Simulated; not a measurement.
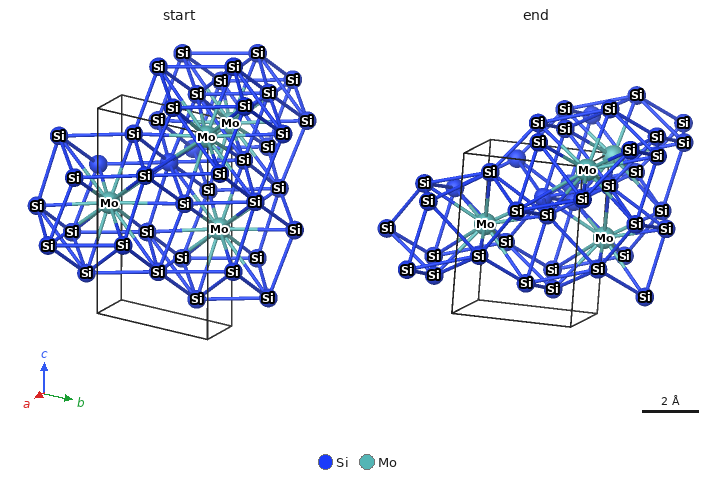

The structure of solid Si$_{3}$Mo (a generated structure, set up in P1) (coarse preliminary run) before (left) and after (right) a relaxation, at one scale.

A ball-and-stick model of the cell of the calculation, reduced to other axes, seen slightly off an axis. Lengths and directions refer to the drawn axes.

Theory: DFT PBE, scalar-relativistic, plane waves, PAW. Set-up: plane-wave cutoff 420 eV; k-point mesh 6 × 6 × 6; occupations gaussian; smearing width 0.2 eV; no spin polarisation; cell and atoms relaxed; force threshold 0.025 eV/Å; at most 60 steps.

> Describe what moved and what it gained.

The run was cut off at its time limit before the relaxation converged, so the last structure is only a point on the way. Over 12 accepted moves (13 points after the start) the energy falls by 3.260 eV per cell of the calculation. The largest force component goes from 0.57 to 1.1 eV/Å. The pressure goes from −2.09 to 0.65 GPa. The line search rejected the trial step at point 9 of the run, counted from 0. A Mo atom moves most relative to the cell: 0.78 Å roughly along [2 1 0]. Largest moves by element: Mo 0.78 Å, Si 0.76 Å. Cell: a 4.301 → 4.939 Å (+14.8 %), b 4.352 → 4.635 Å (+6.5 %), c 7.446 → 5.865 Å (−21.2 %), α 104.6° → 94.9°, β 90.5° → 88.7°, γ 119.5° → 121.5°. Volume −1.7 %. Near-neighbour distances that change, for instance: Si–Si 4.343 → 3.092 Å, Mo–Mo 4.154 → 3.034 Å, Mo–Si 2.952 → 4.050 Å, Si–Si 4.137 → 3.088 Å. Near contacts open: Mo–Si (2.63 → 3.60 Å), Mo–Si (2.65 → 3.66 Å), Mo–Si (2.66 → 3.56 Å), Mo–Si (2.67 → 3.60 Å). Bond angles that change, for instance: Si–Si–Mo 174.5° → 119.8°, Si–Si–Mo 174.6° → 120.8°, Si–Si–Mo 69.4° → 110.5°. The space group stays P1 (No. 1).

Time and hardware: the PBE cell relaxation behind this (8 atoms in its input) was stopped at its time limit after 9.8 min of wall time on one thread of Intel Xeon at 2.7 GHz, with a peak memory of 0.62 GiB. The command was `dft run input.yaml --threads 1 --pin off --max-ram 2560MiB --backend cpu --events-out ev --progress --plain --runs-dir out`. The host was shared, and the program was a development build.
